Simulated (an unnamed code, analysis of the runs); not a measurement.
# linear Bi chain: one bond drawn out, part 4 of 4

Aim: how does the conductance of a linear Bi chain fall as one bond is opened?

unnamed code; DFT PBEsol, plane waves, PAW; relaxation of a chain's period (the session's first sound run).

So far, conductance of the junction (G₀): step 4 (transmission between the leads, stretch of the bond -0.2 Å) 2.93; step 8 (stretch of the bond 1.2 Å) 0.930; step 9 (stretch of the bond 1.8 Å) 0.294; step 11 (stretch of the bond 2.5 Å) 0.0657; step 12 (stretch of the bond 3.3 Å) 0.0110.

## Step 13: The open system, stretch of the bond 4.2 Å

Level of this step: DFT PBEsol, plane waves, PAW; transmission of a junction in a chain (unnamed code).

The bond is now opened by 4.2 Å, the other bonds kept.

The cell differs from the one that the last finished run ended in (c 37.136 → 38.036 Å).

The input, input.yaml:

```yaml
crystal:
  lattice:
    - [7.5, 0.0, 0.0]
    - [0.0, 7.5, 0.0]
    - [0.0, 0.0, 38.0358220959]
  atoms:
    - { symbol: Bi, position: [0.5, 0.5, 0.0] }
    - { symbol: Bi, position: [0.5, 0.5, 0.074131481] }
    - { symbol: Bi, position: [0.5, 0.5, 0.148262963] }
    - { symbol: Bi, position: [0.5, 0.5, 0.222394444] }
    - { symbol: Bi, position: [0.5, 0.5, 0.296525926] }
    - { symbol: Bi, position: [0.5, 0.5, 0.370657407] }
    - { symbol: Bi, position: [0.5, 0.5, 0.555211111] }
    - { symbol: Bi, position: [0.5, 0.5, 0.629342593] }
    - { symbol: Bi, position: [0.5, 0.5, 0.703474074] }
    - { symbol: Bi, position: [0.5, 0.5, 0.777605556] }
    - { symbol: Bi, position: [0.5, 0.5, 0.851737037] }
    - { symbol: Bi, position: [0.5, 0.5, 0.925868519] }
kpoints:
  mp_grid: { grid: [1, 1, 4] }
scf:
  occupations: { method: fermi_dirac, width: 0.05 }
hamiltonian:
  xc: pbesol
output:
  transmission:
    e_range: [-2, 2]
    de: 0.035
    kmesh: [1, 1]
    reduced_basis: true
    leads: [[11, 0]]
  dos: { projected: true, e_range: [-4, 3] }
  write_potential: true
  write_density: true
  volumetric_format: npy
```

Command:

```
dft run input.yaml --threads 4 --pin off --max-ram 8192MiB --backend cpu --events-out ev --progress --plain --runs-dir out
```

Numbers of over 12 decimals in the logs are rounded to 6 here.

The program printed:

```text
[...]
Crystal: 12 atoms, lattice volume = 2139.515 Å³
Basis set: ecut = 420 eV, 41847 PW (Γ)
Bands: 108, of which v1, the nominal top of the filled ones, is band 90 counted from 1 (89 counted from 0)
Symmetry: 16 space group operations
[...]
k-points: 3 of 4
[...]
basis      : 497 plane waves across, 48 finite elements along
  points     : 1, standing for a mesh of 1 x 1
[...]
filled         : 53.7 meV under the level at which it is neutral
    channels       : 3.000000e0 a spin
[...]
junction   : crystal 0 to crystal 0, -1.40 to 33.82 Å
    transmission   : 1.503864e-3 a spin
[...]
conductance    : 2.0854e11 S/m² at 300 K (2.0870e11 on every other energy)
[...]
resistance     : 4.7929e0 Ω µm² beyond half of each lead's own
[key lines of the parts left out:]
SCF converged after 11 iterations
Free energy (F): -146886.740751 eV
Fermi energy:    -1.768175 eV
```

The job ended after 41 s (4 threads of Arm Neoverse V2, shared host; peak memory 3.5 GiB; 2.5 min of CPU time).

Transmission, one spin against energy, zero at the Fermi level:

| energy (eV) | transmission, one spin |
| --- | --- |
| -2.000 | 1.4e-4 |
| -1.790 | 1.8e-4 |
| -1.615 | 2.2e-4 |
| -1.405 | 2.8e-4 |
| -1.195 | 3.6e-4 |
| -0.985 | 4.7e-4 |
| -0.810 | 5.8e-4 |
| -0.600 | 7.4e-4 |
| -0.390 | 9.5e-4 |
| -0.215 | 0.00117 |
| -0.005 | 0.00150 |
| 0.205 | 0.00190 |
| 0.415 | 0.00236 |
| 0.590 | 0.00284 |
| 0.800 | 0.00358 |
| 1.010 | 0.00455 |
| 1.185 | 0.00558 |
| 1.395 | 0.00717 |
| 1.605 | 0.00931 |
| 1.815 | 0.0123 |

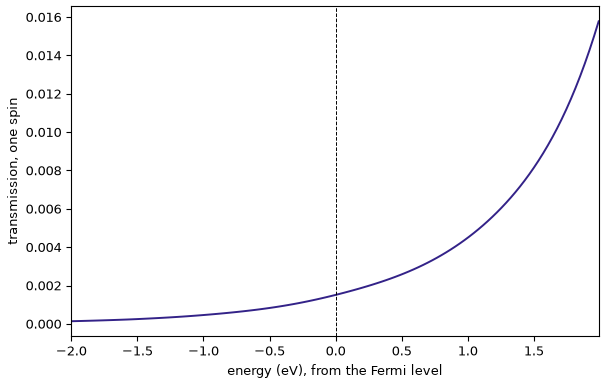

Transmission, one spin, plotted against energy.

The conductance is 0.00151 G₀, with 3 channels a spin open in the lead. The conductance is 0.14 times that of the last run that gave one. The lead's Hamiltonian steps by 11.4 meV, which the program lets pass, though it counts in the error estimate. The largest term of the program's error estimate is 6 %.

## Step 14: Side by side

Times are for 4 threads of Arm Neoverse V2, shared host. The series side by side:

| no. | stretch of the bond (Å) | conductance at 300 K (G₀) | time | memory (GiB) |
| --- | --- | --- | --- | --- |
| 1 | -0.2 | 2.929 | 33 s | 3.1 |
| 2 | 0.3 | 2.789 | 35 s | 3.2 |
| 3 | 0.7 | 1.971 | 40 s | 3.2 |
| 4 | 1.2 | 0.9297 | 43 s | 3.2 |
| 5 | 1.8 | 0.2944 | 40 s | 3.3 |
| 6 | 2.5 | 0.06565 | 36 s | 3.4 |
| 7 | 3.3 | 0.01102 | 36 s | 3.4 |
| 8 | 4.2 | 0.001514 | 41 s | 3.5 |

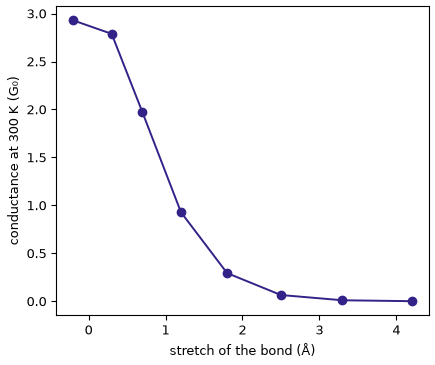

The series as plots.

The runs together. Transmission against energy, zero at the Fermi level:

| energy (eV) | -0.2 | 0.3 | 1.2 | 1.8 | 3.3 | 4.2 |
| --- | --- | --- | --- | --- | --- | --- |
| -2.000 | 0.980 | 0.939 | 0.292 | 0.0742 | 0.00149 | 1.4e-4 |
| -1.510 | 2.15 | 1.51 | 0.365 | 0.101 | 0.00241 | 2.5e-4 |
| -0.985 | 2.77 | 2.46 | 0.549 | 0.155 | 0.00418 | 4.7e-4 |
| -0.495 | 2.85 | 2.62 | 0.677 | 0.208 | 0.00673 | 8.4e-4 |
| -0.005 | 2.93 | 2.79 | 0.930 | 0.294 | 0.0110 | 0.00150 |
| 0.100 | 2.93 | 2.80 | 0.961 | 0.309 | 0.0120 | 0.00169 |
| 0.135 | 2.93 | 2.80 | 0.966 | 0.312 | 0.0124 | 0.00176 |
| 0.205 | 2.93 | 2.80 | 0.971 | 0.318 | 0.0131 | 0.00190 |
| 0.485 | 2.91 | 2.77 | 0.945 | 0.332 | 0.0161 | 0.00254 |
| 1.010 | 2.90 | 2.74 | 0.954 | 0.372 | 0.0244 | 0.00455 |
| 1.430 | 2.87 | 2.68 | 0.917 | 0.394 | 0.0343 | 0.00748 |
| 1.500 | 2.86 | 2.65 | 0.895 | 0.394 | 0.0363 | 0.00815 |

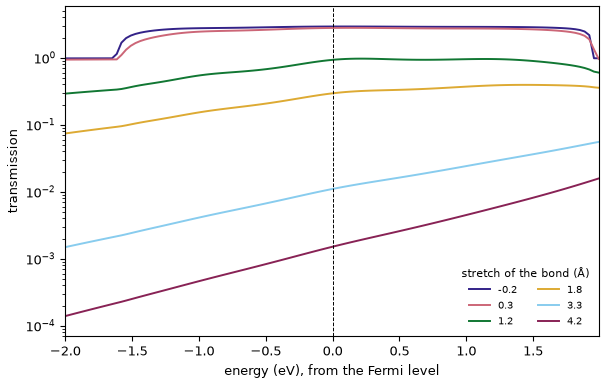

Transmission, plotted against energy.

## Step 15: Fit

This step: exponential fit of the tunnelling conductance (analysis of the runs above).

A straight line through the logarithm tests for exponential decay.

Conductance of the junction against stretch of one bond:

| stretch of one bond (Å) | conductance of the junction (G₀) |
| --- | --- |
| 1.800 | 0.294 |
| 2.500 | 0.0657 |
| 3.300 | 0.0110 |
| 4.200 | 0.00151 |

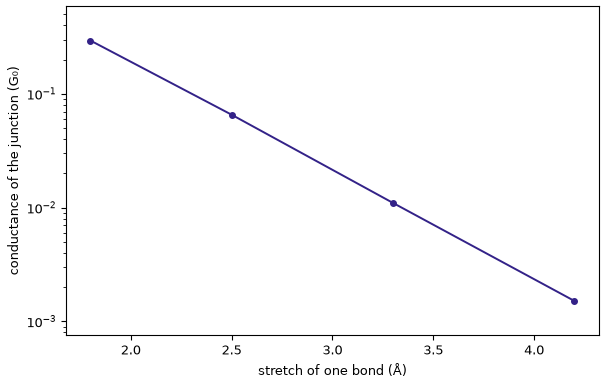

Conductance of the junction against stretch of one bond.

Least-squares line through the logarithm of the conductance of the junction (ln values against stretch of one bond). The fit:

| slope | intercept | r.m.s. residual | points |
| --- | --- | --- | --- |
| -2.2 | 2.754 | 0.01449 | 4 |

By hand, from the two widest gaps: β = ln(0.0110 / 0.00151) / 0.9 Å = 2.21 per Å. With G ∝ exp(−2κd), κ = 1.103 Å⁻¹, and a flat barrier of ħ²κ²/2m = 3.81 eV·Å² × κ² = 4.63 eV would give it.

## Step 16: A varied input

This step: DFT PBEsol, plane waves, PAW; transmission of a junction in a chain; changed: scf.occupations.width = null, scf.occupations.method = "tetrahedron" (unnamed code).

The atoms of the transmission run (1.2 Å) are kept and the input is varied, to see whether the result depends on it.

input.yaml, the sections that differ from step 13:

```yaml
crystal:
  lattice:
    - [7.5, 0.0, 0.0]
    - [0.0, 7.5, 0.0]
    - [0.0, 0.0, 35.0358220959]
  atoms:
    - { symbol: Bi, position: [0.5, 0.5, 0.0] }
    - { symbol: Bi, position: [0.5, 0.5, 0.080479112] }
    - { symbol: Bi, position: [0.5, 0.5, 0.160958223] }
    - { symbol: Bi, position: [0.5, 0.5, 0.241437335] }
    - { symbol: Bi, position: [0.5, 0.5, 0.321916447] }
    - { symbol: Bi, position: [0.5, 0.5, 0.402395559] }
    - { symbol: Bi, position: [0.5, 0.5, 0.51712533] }
    - { symbol: Bi, position: [0.5, 0.5, 0.597604441] }
    - { symbol: Bi, position: [0.5, 0.5, 0.678083553] }
    - { symbol: Bi, position: [0.5, 0.5, 0.758562665] }
    - { symbol: Bi, position: [0.5, 0.5, 0.839041777] }
    - { symbol: Bi, position: [0.5, 0.5, 0.919520888] }
scf:
  occupations: { method: tetrahedron }
# kpoints, hamiltonian, output: as in step 13
```

The program printed:

```text
[...]
Crystal: 12 atoms, lattice volume = 1970.765 Å³
Basis set: ecut = 420 eV, 38589 PW (Γ)
Bands: 108, of which v1, the nominal top of the filled ones, is band 90 counted from 1 (89 counted from 0)
Symmetry: 16 space group operations
[...]
k-points: 3 of 4
[...]
SCF iter   1: F=—  HF=-146886.986480 eV  |F-HF|=—  |Δ(HF+E_count)|=         —  Δρ=2.06e-3  dr2=1.11e0  ethr=1.77e-3  ⟨swp⟩=7.0  Hψ=1219  notcnv=0  defer=4
[...]
SCF iter  15: F=-146886.940381 eV  HF=-146886.940381 eV  |F-HF|=2.18e-8  |Δ(HF+E_count)|=   1.12e-8  Δρ=6.20e-7  dr2=3.38e-8  ethr=5.56e-11  ⟨swp⟩=1.0  Hψ=659  notcnv=0
SCF 1 converged in 15 iterations: F = -146886.940381 eV  dr2 = 3.38e-8
[...]
transmission: 44 of 264 steps passed
transmission: 88 of 264 steps passed
[...]
transmission: 264 of 264 steps passed
[...]
SCF converged after 15 iterations
Stability not checked: this state was not tested for a lower state beside it, because cold or Methfessel-Paxton smearing, or corrected tetrahedra, fill the levels in a way that the test cannot read (fill_not_monotonic; see scf.lower_state_search)
Free energy (F): -146886.940381 eV
[...]
Internal energy: -146886.940266 eV  (E = F + TS)
E sigma→0 (E₀):  -146886.940381 eV
Entropy (-TS):   -0.000115 eV (-0.010 meV/atom)
Fermi energy:    -1.584872 eV
[...]
--- Band table (eV) ---
  k-point 0: bands = [... 86 lower, -2.0066, -1.9316, -1.9316, -1.6534, -1.6534, -1.1263, -1.1263, -0.8172, ... 14 higher]
  k-point 1: bands = [... 86 lower, -1.9779, -1.9779, -1.7391, -1.5955, -1.5955, -1.1933, -1.1933, -0.7501, ... 14 higher]
  k-point 2: bands = [... 86 lower, -2.0208, -2.0208, -1.5339, -1.5339, -1.4517, -1.2610, -1.2610, -0.8503, ... 14 higher]
--- Transmission ---
  basis      : 497 plane waves across, 44 finite elements along
  points     : 1, standing for a mesh of 1 x 1
[...]
filled         : 43.3 meV under the level at which it is neutral
    channels       : 3.000000e0 a spin
[...]
junction   : crystal 0 to crystal 0, -1.40 to 30.82 Å
    transmission   : 9.160009e-1 a spin
[...]
conductance    : 1.2622e14 S/m² at 300 K (1.2624e14 on every other energy)
[...]
resistance     : 5.5026e-3 Ω µm² beyond half of each lead's own
```

Wall time 35 s (4 threads); peak memory 3.2 GiB; 2.1 min of CPU time.

Numbers from this step:

```
transmission at the energy nearest the Fermi level, one spin : 0.9160
step of the lead's Hamiltonian                               : 28.9 meV
conductance of the junction                                  : 0.9163 G₀
```

Table of transmission, one spin by energy, zero at the Fermi level:

| energy (eV) | transmission, one spin |
| --- | --- |
| -2.0000 | 0.289 |
| -1.7550 | 0.317 |
| -1.5100 | 0.357 |
| -1.2650 | 0.435 |
| -0.9850 | 0.541 |
| -0.7400 | 0.604 |
| -0.4950 | 0.666 |
| -0.2500 | 0.781 |
| -0.0050 | 0.916 |
| 0.2400 | 0.967 |
| 0.4850 | 0.945 |
| 0.7650 | 0.933 |
| 1.0100 | 0.951 |
| 1.2550 | 0.955 |
| 1.5000 | 0.902 |
| 1.7450 | 0.804 |

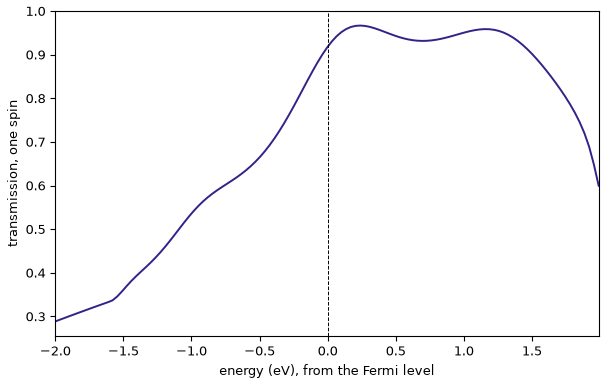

Transmission, one spin against energy.

It took 35 s against 43 s for the run it varies, and the conductance is 0.916 G₀ against 0.930 G₀.

Side by side:

| quantity | this run | the run it varies | difference |
| --- | --- | --- | --- |
| transmission at the energy nearest the Fermi level, one spin | 0.91600 | 0.92965 | -0.0136 |
| conductance of the junction (G₀) | 0.91634 | 0.92970 | -0.0134 |

## Step 17: Outcome

```json
{
 "conductance, bond stretched by -0.2 Å": "2.93 G₀",
 "conductance, bond stretched by 0.3 Å": "2.79 G₀",
 "conductance, bond stretched by 0.7 Å": "1.97 G₀",
 "conductance, bond stretched by 1.2 Å": "0.930 G₀",
 "conductance, bond stretched by 1.8 Å": "0.294 G₀",
 "conductance, bond stretched by 2.5 Å": "0.0657 G₀",
 "conductance, bond stretched by 3.3 Å": "0.0110 G₀",
 "conductance, bond stretched by 4.2 Å": "0.00151 G₀",
 "mean slope of −ln G over the 4 widest gaps": "2.20 per Å, one decade in 1.05 Å"
}
```

What this shows: The conductance falls from 2.93 G₀ to 0.00151 G₀ as the bond goes from -0.2 to 4.2 Å of stretch. If the last points tunnel through a flat barrier, the slope of 2.20 per Å, fitted over the 4 widest gaps, answers to an apparent barrier of 4.6 eV; this is no work function, since the chain's confinement and orbital character enter. The other bonds were kept at the relaxed length, so the jump to contact of a real chain is absent. Transport is coherent and elastic here: the atoms are frozen, so scattering by vibrations plays no part. Spin-orbit coupling is left out, which matters for the bands of heavy atoms. In 2 runs the program finds the step of the lead's Hamiltonian too large, so longer leads may change the transmission. The lead's cell of one atom keeps the chain straight and evenly spaced; a zigzag or dimerised form may lie lower.

[Logs are printed without paths, hosts, clocks, repeated set-up lines and the standing remarks that a program may print on its own settings, such as how far it seeks lower states.]

[Hosts, paths, dates, database ids (printed as entryN), source tags and the programs' standing remarks are cut or masked in the printed files.]
